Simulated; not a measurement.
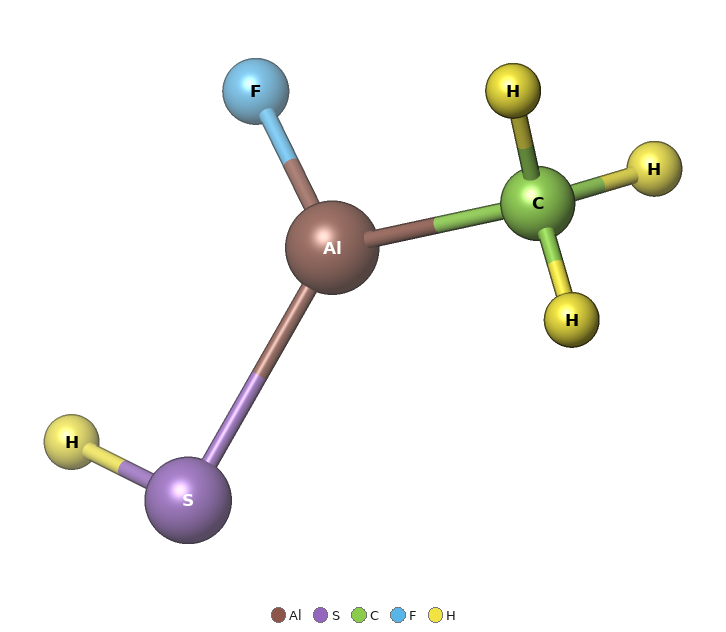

Atoms fade into the background with distance from the viewer. The geometry was computed by an optimisation with PBE0-D4/def2-TZVP.

Question: Which symmetry elements does this geometry have?

Answer: It has 1 mirror plane, so the point group is Cs. The group has 2 operations. The geometry is achiral, and symmetry allows a dipole moment.

Run time: a run of the PBE0-D4/def2-TZVP relaxation behind this (8 atoms in its input) needed 32 s of wall time on 4 threads of Arm Neoverse V2. The host was shared with other jobs. The program was a development build.
